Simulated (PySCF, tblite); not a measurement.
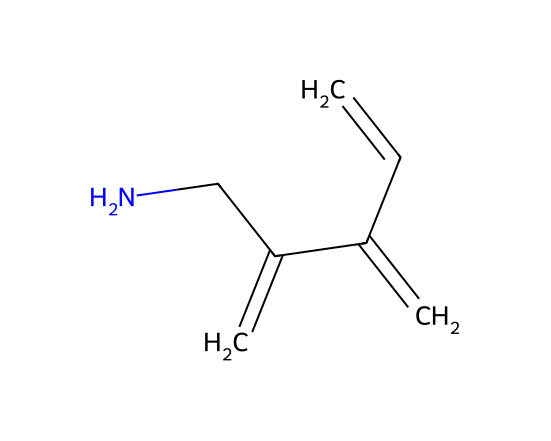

A structural formula.

Write the SMILES.

C=CC(=C)C(=C)CN

What is the molecular formula?

C7H11N.

An optimisation with GFN2-xTB gave a structure of which point group?

C1. Other conformers may differ.

The parts below concern this one geometry. Atoms keep their numbers from picture to picture. Computed geometry: GFN2-xTB optimisation. A GFN2-xTB frequency run at this geometry shows a minimum.

Shape

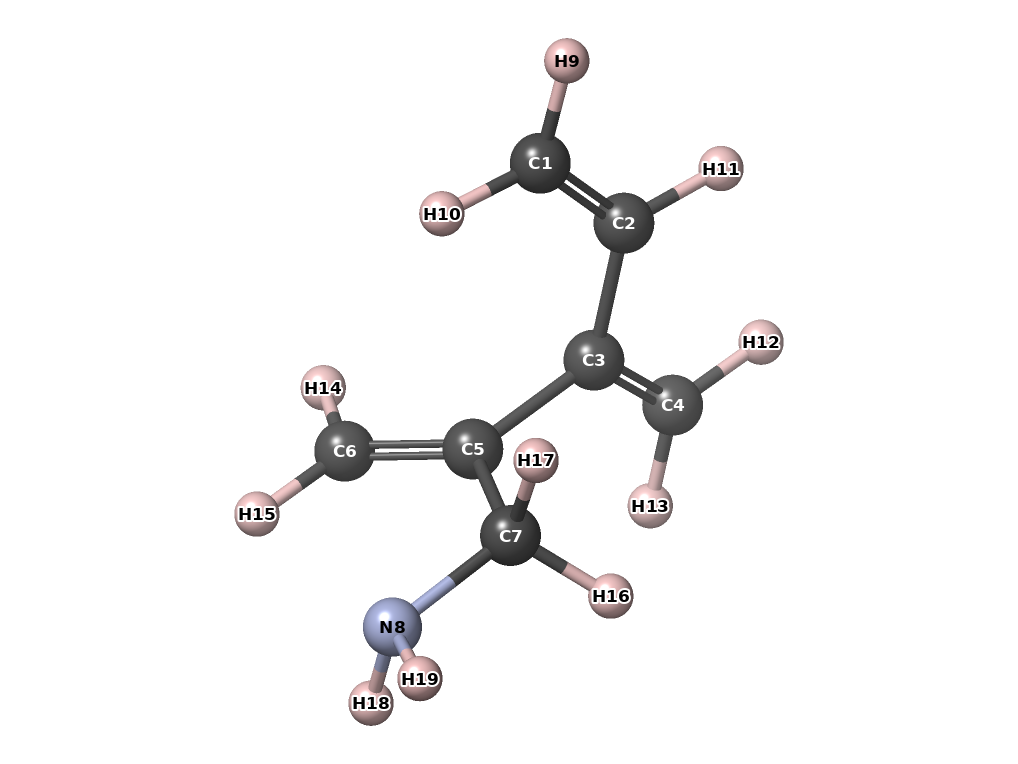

The atoms are numbered. A GFN2-xTB frequency run at this geometry shows a minimum.

List the bonds and their lengths. Leave out bonds to hydrogen.

```json
{"bond": "C1–C2", "length (Å)": "1.328", "order": "double"}
{"bond": "C2–C3", "length (Å)": "1.457", "order": "single"}
{"bond": "C3–C4", "length (Å)": "1.333", "order": "double"}
{"bond": "C3–C5", "length (Å)": "1.486", "order": "single"}
{"bond": "C5–C6", "length (Å)": "1.322", "order": "double"}
{"bond": "C5–C7", "length (Å)": "1.509", "order": "single"}
{"bond": "C7–N8", "length (Å)": "1.452", "order": "single"}
```

Electronic properties

A GFN2-xTB frequency run at this geometry shows a minimum. Properties computed with PBE0/pcSseg-1, gas phase (PySCF 2.14.0).

What is the dipole moment?

1.47 D.

What is the HOMO energy (Kohn–Sham orbital)?

−6.72 eV.

Give the LUMO energy (Kohn–Sham orbital) at this level.

−0.78 eV.

Quadrupole coupling

A GFN2-xTB frequency run at this geometry shows a minimum. Electric field gradients from the ground-state density, PBE0/pcSseg-1 (PySCF 2.14.0), non-relativistic apart from any core potentials.

Give the largest field-gradient component, the quadrupole coupling constant and the asymmetry for 14N at N8 (Q = 20.44 mb).

| atom | V_zz (a.u.) | e²qQ/h (MHz) | η |
| --- | --- | --- | --- |
| N8 | −1.160 | −5.57 | 0.13 |

NMR shielding

The questions are on isotropic NMR shieldings of the H atoms. A GFN2-xTB frequency run at this geometry shows a minimum. Level of theory: GIAO PBE0/pcSseg-1 NMR shielding, non-relativistic, gas phase (PySCF 2.14.0).

Which H atom is the most shielded (lowest chemical shift)?

H18 (31.37 ppm).

Which H atom is the least shielded (highest chemical shift)?

H11 (25.07 ppm).

How wide is the range of H shifts?

6.30 ppm.

List the isotropic NMR shieldings of the H atoms.

```
atom  σ (ppm)
  H9    26.15
 H10    26.02
 H11    25.07
 H12    26.42
 H13    26.50
 H14    26.36
 H15    25.96
 H16    28.01
 H17    27.88
 H18    31.37
 H19    30.64
```

Wall-clock with 19 atoms in the input: PBE0/pcSseg-1 NMR shielding in PySCF, 27 s, on one thread of Arm Neoverse V1. The hosts were shared with other jobs, which can slow a run.
